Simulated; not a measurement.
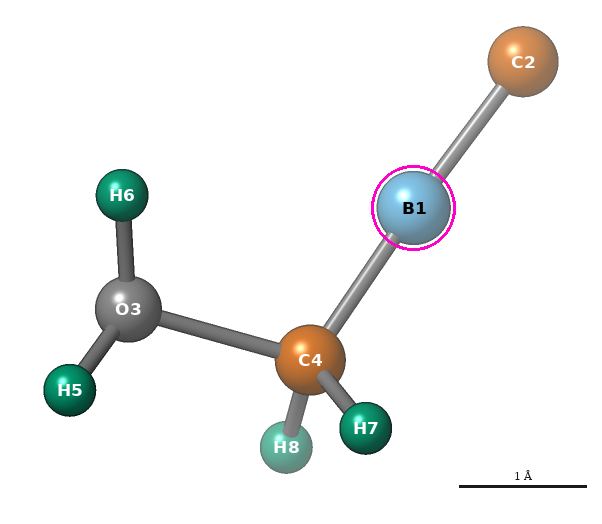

Orthographic view. Atoms fade into the background with distance from the viewer. Charge +1, singlet. The geometry was computed by an optimisation with PBE0-D4/def2-TZVP. No frequency run is at hand to confirm it as a minimum.

> Name the neighbours of the circled atom.

The circled atom is B1; it is bonded to C2, C4.

> Which two atoms are farthest apart in space?

C2 and H5, 4.74 Å.

> What is the shortest path along bonds from the circled atom to H6?

B1–C4–O3–H6, 3 bonds; through space the two are 2.60 Å apart.

> Of C4 and H7, which is nearer the viewer?

H7; the bond to C4 points away from the viewer, so it looks shorter than its 1.09 Å.

Run time: the PBE0-D4/def2-TZVP run behind this (8 atoms in its input) took 27 s on 2 threads of Intel Xeon Platinum 8259CL. The host was shared, so the time is rough. The program was a development build.
